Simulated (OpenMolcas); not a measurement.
# C2H7NSi (SMILES C=NC[SiH3]): a chain of runs

Aim: a single-point energy (HF/ANO-RCC-MB), then a single-point energy (CASSCF(2,2)/ANO-RCC-VDZP), then the energy along one coordinate (CASPT2(2,2)/ANO-RCC-VDZP), then the energy along one coordinate (SC-NEVPT2(2,2)/ANO-RCC-VDZP), then an energy scan (MC-PDFT[tPBE](2,2)/ANO-RCC-VDZP) of C2H7NSi. 

The calculation is run with OpenMolcas 26.06.

### 1 The structure to begin with

C2H7NSi has 11 atoms, charge 0, and is taken as a singlet. SMILES: `C=NC[SiH3]`. The coordinates come from a PBE0-D4/def2-TZVP relaxation. This is one conformer, not always the lowest.

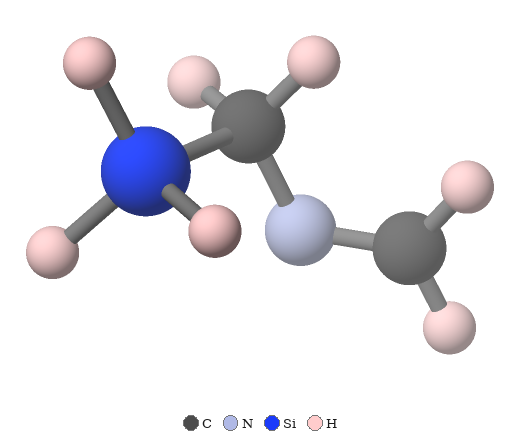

The structure, seen from a chosen angle (carbon dark grey, nitrogen light blue, silicon blue, hydrogen pink).

### 2 The energy at HF/ANO-RCC-MB (DKH2) (run 1)

Contents of struct.xyz:

```xyz
11

C     -0.639400     1.869300     0.363900
N     -0.998600     0.713100     0.018000
C     -0.299000    -0.417000     0.562600
Si     0.706300    -1.257400    -0.802700
H     -1.145900     2.733500    -0.063200
H      0.166900     2.059000     1.086600
H     -1.029900    -1.151400     0.917900
H      0.365200    -0.161700     1.404500
H      1.729600    -0.311300    -1.319900
H     -0.179800    -1.683000    -1.914500
H      1.389900    -2.450100    -0.232400
```

Contents of step1.inp:

```
&GATEWAY
  Coord=struct.xyz
  Basis=ANO-RCC-MB
  Group=NoSym

&SEWARD

&SCF
  PrOrbitals=0

&LOCALISATION
  Occupied
  Freeze
  Pipek-Mezey

&LOCALISATION
  FileOrb=$Project.LocOrb
  Virtual
  Pipek-Mezey
```

On the command line:

```bash
$ export MOLCAS_MEM=1860
$ pymolcas step1.inp > step1.log
```

What it wrote, cut to the lines that bear on the results:

```text
--- Start Module: gateway ---
[...]
--- Stop Module: gateway /rc=_RC_ALL_IS_WELL_ ---
[...]
      Basis functions           31
[...]
       Convergence after  11 Iterations
[...]
::    Total SCF energy                               -423.5574911981
[...]
      Total spin, S                                     0.0000000000
[...]
      Total electronic charge=   40.000000
      Total            charge=   -0.000000
[...]
      Dipole Moment (debye):
      Origin of the operator (angstrom)=   -0.0572   -0.1196   -0.1535
                   X=  9.8429E-01               Y= -1.5132E-01               Z=  1.0313E+00           Total=  1.4336E+00
      Quadrupole Moment (debye*angstrom):
[...]
--- Start Module: localisation ---
[...]
--- Stop Module: localisation /rc=_RC_ALL_IS_WELL_ ---
--- Start Module: localisation ---
[...]
--- Stop Module: localisation /rc=_RC_ALL_IS_WELL_ ---
[...]
```

Wall time 3.6 s (1 thread of Arm Neoverse V1, shared host); peak memory 0.38 GiB.

### 3 The energy at CASSCF(2,2)/ANO-RCC-VDZP (DKH2, RICD fitting) (run 2)

struct.xyz is that of step 2.

Contents of step2.input:

```
&gateway
  coord
  struct.xyz
  basis
  ANO-RCC-MB
  group
  NoSym

&seward

&rasscf
  fileorb
  $CurrDir/step1.LocOrb
  alter
  2
  1 13 20
  1 21 30
  spin
  1
  nactel
  2 0 0
  inactive
  19
  ras2
  2
  orblisting
  Nothing
>>> COPY $Project.RunFile RUNFIL1
>>> COPY $Project.RasOrb INPORB

&gateway
  coord
  struct.xyz
  basis
  ANO-RCC-VDZP
  group
  NoSym
  ricd

&seward
>>> COPY $Project.RunFile RUNFIL2

&expbas

&rasscf
  fileorb
  $Project.ExpOrb
  spin
  1
  nactel
  2 0 0
  inactive
  19
  ras2
  2
  orblisting
  Nothing
```

On the command line:

```bash
$ export MOLCAS_MEM=1860
$ pymolcas step2.input > step2.log
```

What it wrote, cut to the lines that bear on the results:

```text
--- Start Module: gateway ---
[...]
      Basis functions           31
[...]
      Number of active orbitals                  2
[...]
      Spin quantum number                      0.0
[...]
      Active orbitals                            2
[...]
      Number of CSFs                             3
[...]
      Number of root(s) required                 1
[...]
      Convergence after  9 iterations
[...]
      printout of CI-coefficients larger than  0.05 for root  1
      energy=    -423.571165
      conf/sym  11     Coeff  Weight
             1  20   0.99581 0.99163
             3  02  -0.09146 0.00837
      Natural orbitals and occupation numbers for root  1
      sym 1:   1.983269   0.016731
      ************************************************************************************************************************
      *                                                    Final results                                                     *
[...]
::    RASSCF root number  1 Total energy:   -423.57116522
[...]
      Basis functions           95
[...]
      Convergence after 11 iterations
[...]
::    RASSCF root number  1 Total energy:   -423.89006325
[...]
      Total electronic charge=   40.000000
      Total            charge=   -0.000000
[...]
```

Wall time 11 s (1 thread of Arm Neoverse V1, shared host); peak memory 0.38 GiB.

### 4 An energy scan at CASPT2(2,2)/ANO-RCC-VDZP (DKH2, RICD fitting, ipea shift 0.25 Eh, pt2 variant SS) (run 3)

Contents of step3.input:

```
>>> EXPORT MOLCAS_PRINT=2
>>> COPY $CurrDir/step2.RasOrb $Project.RasOrb
>>> ForEach K in (1, 2, 3, 4, 5, 6, 7, 8, 9)

&gateway
  coord
  $CurrDir/point$K.xyz
  basis
  ANO-RCC-VDZP
  group
  NoSym
  ricd

&seward

&rasscf
  fileorb
  $Project.RasOrb
  spin
  1
  nactel
  2 0 0
  inactive
  19
  ras2
  2
  orblisting
  Nothing

&caspt2
  imaginary
  0.2
  frozen
  8
>>> EndDo
```

On the command line:

```bash
$ export MOLCAS_MEM=1860
$ pymolcas step3.input > step3.log
```

What it wrote:

```text
--- Start Module: gateway ---

                                              &GATEWAY

                       available to each process: 1.9 GB of memory, 1 thread

++    Symmetry information:
      ---------------------

                    Character Table for C1

                             E
                    a        1  x, y, xy, Rz, z, xz, Ry, yz, Rx, I
--

++    Basis set information:
      ----------------------

      Basis set label: C.ANO-RCC...3S2P1D.

      Electronic valence basis set:
      ------------------
      Associated Effective Charge   6.000000 au
      Associated Actual Charge      6.000000 au
      Nuclear Model: Point charge

      Shell  nPrim  nBasis  Cartesian Spherical Contaminant
         s      14       3        X
         p       9       2        X
         d       4       1                 X

      Basis set label: N.ANO-RCC...3S2P1D.

      Electronic valence basis set:
      ------------------
      Associated Effective Charge   7.000000 au
      Associated Actual Charge      7.000000 au
      Nuclear Model: Point charge

      Shell  nPrim  nBasis  Cartesian Spherical Contaminant
         s      14       3        X
         p       9       2        X
         d       4       1                 X

      Basis set label: C.ANO-RCC...3S2P1D.

      Electronic valence basis set:
      ------------------
      Associated Effective Charge   6.000000 au
      Associated Actual Charge      6.000000 au
      Nuclear Model: Point charge

      Shell  nPrim  nBasis  Cartesian Spherical Contaminant
         s      14       3        X
         p       9       2        X
         d       4       1                 X

      Basis set label: SI.ANO-RCC...4S3P1D.

      Electronic valence basis set:
      ------------------
      Associated Effective Charge  14.000000 au
      Associated Actual Charge     14.000000 au
      Nuclear Model: Point charge

      Shell  nPrim  nBasis  Cartesian Spherical Contaminant
         s      17       4        X
         p      12       3        X
         d       5       1                 X

      Basis set label: H.ANO-RCC...2S1P.

      Electronic valence basis set:
      ------------------
      Associated Effective Charge   1.000000 au
      Associated Actual Charge      1.000000 au
      Nuclear Model: Point charge

      Shell  nPrim  nBasis  Cartesian Spherical Contaminant
         s       8       2        X
         p       4       1        X
--

++    Molecular structure info:
      -------------------------

                    ************************************************
                    **** Cartesian Coordinates / bohr, angstrom ****
                    ************************************************

     Center  Label                x              y              z                     x              y              z
        1      C1              -1.304049       3.695849       0.606925             -0.690073       1.955759       0.321171
        2      N2              -1.982839       1.510948      -0.046731             -1.049273       0.799559      -0.024729
        3      C3              -0.660786      -0.624632       0.982414             -0.349673      -0.330541       0.519871
[... 7 lines of this table left out ...]
       11      H11              2.530772      -4.466634      -0.519918              1.339227      -2.363641      -0.275129

                    ***************************************
                    *    InterNuclear Distances / bohr    *
                    ***************************************

               1 C1            2 N2            3 C3            4 SI4           5 H5            6 H6
    1 C1       0.000000
    2 N2       2.379457        0.000000
    3 C3       4.384214        2.714344        0.000000
    4 SI4      6.799894        5.162482        3.576001        0.000000
[... 6 lines of this table left out ...]
   11 H11      9.088551        7.505203        5.215748        2.812510       10.723528        9.173929

               7 H7            8 H8            9 H9           10 H10          11 H11
    7 H7       0.000000
    8 H8       3.360627        0.000000
    9 H9       6.899016        5.764849        0.000000
   10 H10      5.677914        6.975916        4.582700        0.000000
   11 H11      5.626576        5.658531        4.579426        4.583067        0.000000

                    *******************************************
                    *    InterNuclear Distances / angstrom    *
                    *******************************************

               1 C1            2 N2            3 C3            4 SI4           5 H5            6 H6
    1 C1       0.000000
    2 N2       1.259154        0.000000
    3 C3       2.320026        1.436369        0.000000
    4 SI4      3.598349        2.731868        1.892338        0.000000
[... 6 lines of this table left out ...]
   11 H11      4.809454        3.971582        2.760055        1.488316        5.674647        4.854634

               7 H7            8 H8            9 H9           10 H10          11 H11
    7 H7       0.000000
    8 H8       1.778367        0.000000
    9 H9       3.650802        3.050627        0.000000
   10 H10      3.004623        3.691496        2.425060        0.000000
   11 H11      2.977456        2.994366        2.423328        2.425255        0.000000

[... 167 lines left out ...]
      Convergence after  9 iterations
[... 12 lines left out ...]
      conf/sym  11     Coeff  Weight
[... 14 lines left out ...]
      RASSCF energy for state  1                   -423.87923481
[... 42 lines left out ...]
      Dipole Moment (debye):
[... 112 lines left out ...]
      Imaginary shift                            0.20
[... 51 lines left out ...]
      Total energy:            -424.4238320616
[... 326 lines left out ...]
                                         RASSCF iterations: Energy and convergence statistics
[... 21 lines left out ...]
      energy=    -423.890064
[... 11 lines left out ...]
++    Final optimization conditions:
[... 17 lines left out ...]
      Von Neumann Entropy (Root   1) =  0.07081
[... 99 lines left out ...]
 ###    WARNING: User changed nr of frozen orbitals.                         ###
[... 89 lines left out ...]
      Reference energy:        -423.8900639542
[... 262 lines left out ...]
      Nuclear repulsion energy =  156.02757660
[... 89 lines left out ...]
      printout of CI-coefficients larger than  0.05 for root  1
[... 9 lines left out ...]
      *                                                    Final results                                                     *
[... 19 lines left out ...]
::    RASSCF root number  1 Total energy:   -423.88521132
[... 88 lines left out ...]
      Spin density orbitals for root   1 are written to the SPDORB.1 file
[... 98 lines left out ...]
  FINAL CASPT2 RESULT:
[... 29 lines left out ...]
::    CASPT2 Root  1     Total energy:   -424.42865705
[... 320 lines left out ...]
      Note: transformation to natural orbitals
[... 8 lines left out ...]
      Natural orbitals and occupation numbers for root  1
[... 20 lines left out ...]
      Final state energy(ies):
[... 90 lines left out ...]
      Natural orbitals for root   1 are written to the RASORB.1 file
[... 72 lines left out ...]
 Compute H0 matrices for state    1
[... 34 lines left out ...]
      Reference weight:           0.83417
[... 335 lines left out ...]
      Convergence after  9 iterations
[... 12 lines left out ...]
      conf/sym  11     Coeff  Weight
[... 14 lines left out ...]
      RASSCF energy for state  1                   -423.82908799
[... 42 lines left out ...]
      Dipole Moment (debye):
[... 112 lines left out ...]
      Imaginary shift                            0.20
[... 50 lines left out ...]
      Total energy:            -424.3714901772
[... 324 lines left out ...]
                                         RASSCF iterations: Energy and convergence statistics
[... 21 lines left out ...]
      energy=    -423.789540
[... 11 lines left out ...]
++    Final optimization conditions:
[... 17 lines left out ...]
      Von Neumann Entropy (Root   1) =  0.38352
[... 99 lines left out ...]
 ###    WARNING: User changed nr of frozen orbitals.                         ###
[... 87 lines left out ...]
      Reference energy:        -423.7895397776
[... 258 lines left out ...]
      Nuclear repulsion energy =  153.68514318
[... 89 lines left out ...]
      printout of CI-coefficients larger than  0.05 for root  1
[... 9 lines left out ...]
      *                                                    Final results                                                     *
[... 19 lines left out ...]
::    RASSCF root number  1 Total energy:   -423.75652409
[... 88 lines left out ...]
      Spin density orbitals for root   1 are written to the SPDORB.1 file
[... 97 lines left out ...]
  FINAL CASPT2 RESULT:
[... 27 lines left out ...]
::    CASPT2 Root  1     Total energy:   -424.29863685
[... 318 lines left out ...]
      Note: transformation to natural orbitals
[... 8 lines left out ...]
      Natural orbitals and occupation numbers for root  1
[... 20 lines left out ...]
      Final state energy(ies):
[... 90 lines left out ...]
      Natural orbitals for root   1 are written to the RASORB.1 file
[... 72 lines left out ...]
 Compute H0 matrices for state    1
[... 32 lines left out ...]
      Reference weight:           0.83080
[... 332 lines left out ...]
      Convergence after 10 iterations
[... 12 lines left out ...]
      conf/sym  11     Coeff  Weight
[... 14 lines left out ...]
      RASSCF energy for state  1                   -423.72557494
[... 42 lines left out ...]
      Dipole Moment (debye):
[... 26 lines left out ...]
      Total        0.0174  -0.2574  -0.2901   0.6451  -0.0031   0.1030   0.1109   0.0743  -0.1351  -0.1262

                   H11
      Nuclear      1.0000
      Electronic  -1.1388

      Total       -0.1388
--

      Natural Bond Order analysis for root number:  1

++    Natural Bond Order analysis
      ---------------------------
      Based on LoProp computed density
      -------------------------------------------------------------------------------------
      Atom A       Atom B       Bond Order
      -------------------------------------------------------------------------------------
      NBO located      0.997 non-bonded electrons on atom C1
      NBO located      0.998 non-bonded electrons on atom N2
      NBO located      0.998 non-bonded electrons on atom C3
      NBO located      1.004 non-bonded electrons on atom SI4
      NBO located      1.000 non-bonded electrons on atom SI4
      NBO located      0.999 non-bonded electrons on atom SI4
      NBO located      0.999 non-bonded electrons on atom SI4
      NBO located      0.999 non-bonded electrons on atom SI4
      The remaining   15.558 electrons are to be considered as diffuse
--

--

      Average orbitals are written to the RASORB file
      Natural orbitals for root   1 are written to the RASORB.1 file
      Spin density orbitals for root   1 are written to the SPDORB.1 file

--- Stop Module: rasscf /rc=_RC_ALL_IS_WELL_ ---
--- Module rasscf spent 3 seconds ---

--- Start Module: caspt2 ---

                                              &CASPT2

                       available to each process: 1.9 GB of memory, 1 thread

 ###############################################################################
 ###    WARNING: User changed nr of frozen orbitals.                         ###
 ###############################################################################

++    Wave function specifications:
      -----------------------------

      Number of closed shell electrons          22
      Number of electrons in active shells       2
      Max number of holes in RAS1 space          0
      Max number of electrons in RAS3 space      0
      Number of inactive orbitals               11
      Number of active orbitals                  2
      Number of secondary orbitals              74
      Spin quantum number                      0.0
      State symmetry                             1
      Number of CSFs                             3
      Number of CASSCF root(s) available         1
      CASPT2 state passed to geometry opt.       1
      A file JOBMIX will be created
      This is a CASSCF or RASSCF reference function
--

++    Orbital specifications:
      -----------------------

      Symmetry species                           1
                                                 a
      Frozen orbitals                            8
      Inactive orbitals                         11
      Active orbitals                            2
      Secondary orbitals                        74
      Deleted orbitals                           0
      Number of basis functions                 95
--

++    CASPT2 specifications:
      ----------------------

      Type of calculation                        SS-CASPT2
      Fock operator                              state-specific
      IPEA shift                                 0.25
      Real shift                                 0.00
      Imaginary shift                            0.20
      The input orbitals will be transformed to quasi-canonical
--

--------------------------------------------------------------------------------
 Estimated memory requirements:
  POLY3 :                   250070
  RHS:                      646576
  SIGMA :                   616300
  PRPCTL:                        0
 Available workspace:    232483962

++ CASPT2 computation for group   1

********************************************************************************
 Multi-State initialization phase begins for group   1
--------------------------------------------------------------------------------
********************************************************************************
 Compute H0 matrices for state    1
--------------------------------------------------------------------------------
--------------------------------------------------------------------------------
 H0 matrices have been computed.

********************************************************************************
  CASPT2 EQUATION SOLUTION
--------------------------------------------------------------------------------

  Total nr of CASPT2 parameters:
   Before reduction:      488556
   After  reduction:      476352

 Variance of |WF0>:       1.6831897060

 The contributions to the second order correlation energy in atomic units.
-----------------------------------------------------------------------------------------------------------------------------
  IT.      VJTU        VJTI        ATVX        AIVX        VJAI        BVAT        BJAT        BJAI        TOTAL       RNORM
-----------------------------------------------------------------------------------------------------------------------------
   1     0.000000   -0.000071    0.000000   -0.006264   -0.019591   -0.000196   -0.034561   -0.475110   -0.535793    0.001730
   2     0.000000   -0.000073    0.000000   -0.006336   -0.019614   -0.000196   -0.034588   -0.475139   -0.535946    0.000235
   3     0.000000   -0.000073    0.000000   -0.006338   -0.019614   -0.000196   -0.034586   -0.475137   -0.535945    0.000026
   4     0.000000   -0.000073    0.000000   -0.006337   -0.019614   -0.000196   -0.034585   -0.475136   -0.535942    0.000003
-----------------------------------------------------------------------------------------------------------------------------

  FINAL CASPT2 RESULT:

      Reference energy:        -423.7255749382
      E2 (Non-variational):      -0.5359417182
      Shift correction:          -0.0036566466
      E2 (Variational):          -0.5395983648
      Total energy:            -424.2651733029
      Residual norm:              0.0000003204
      Reference weight:           0.83148

      Contributions to the CASPT2 correlation energy
      Active & Virtual Only:         -0.0001963823
      One Inactive Excited:          -0.0409225387
      Two Inactive Excited:          -0.4948227973

++ Denominators, etc.
--------------------------------------------------------------------------------------------------------------
 Report on small energy denominators, large coefficients, and large energy contributions.
CASE  SYMM ACTIVE-MIX  NON-ACTIVE INDICES          DENOMINATOR     RHS VALUE       COEFFICIENT     CONTRIBUTION
BJAIP    1  Se1.024 In1.015 Se1.025 In1.019         1.21313692      0.03146982     -0.02525022     -0.00079462
BJAIP    1  Se1.025 In1.015 Se1.029 In1.019         1.28594962     -0.03981858      0.03025558     -0.00120473
BJAIP    1  Se1.025 In1.019 Se1.025 In1.019         1.09170182      0.03316939     -0.02939513     -0.00097502
--

   (Skipping property calculation,
    use PROP keyword to activate)
--

  Total CASPT2 energies:
::    CASPT2 Root  1     Total energy:   -424.26517330

  A NEW JOBIPH FILE NAMED 'JOBMIX' IS PREPARED.
********************************************************************************
--- Stop Module: caspt2 /rc=_RC_ALL_IS_WELL_ ---
--- Module caspt2 spent 1 second ---

>>> END FOREACH

.##################.
.# Happy landing! #.
.##################.

    Timing: Wall=74.18 User=65.22 System=5.61
```

It took 75 s on 1 thread of Arm Neoverse V1, shared host; peak memory 0.084 GiB.

The scan, from its lowest point:

```tsv
H5–C1 (Å)	energy (kJ/mol)
0.980	26.8
1.089	0.0
1.198	14.2
1.361	70.6
1.579	164.2
1.851	268.4
2.178	355.5
2.613	415.6
3.267	443.4
```

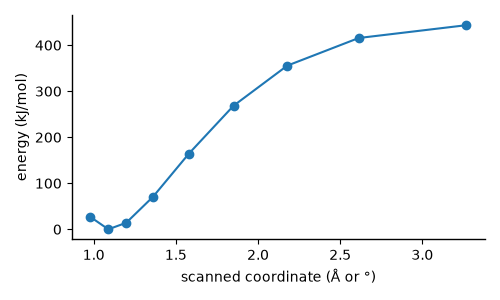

Energy along the scan.

(Continued in part 2 of 3.)
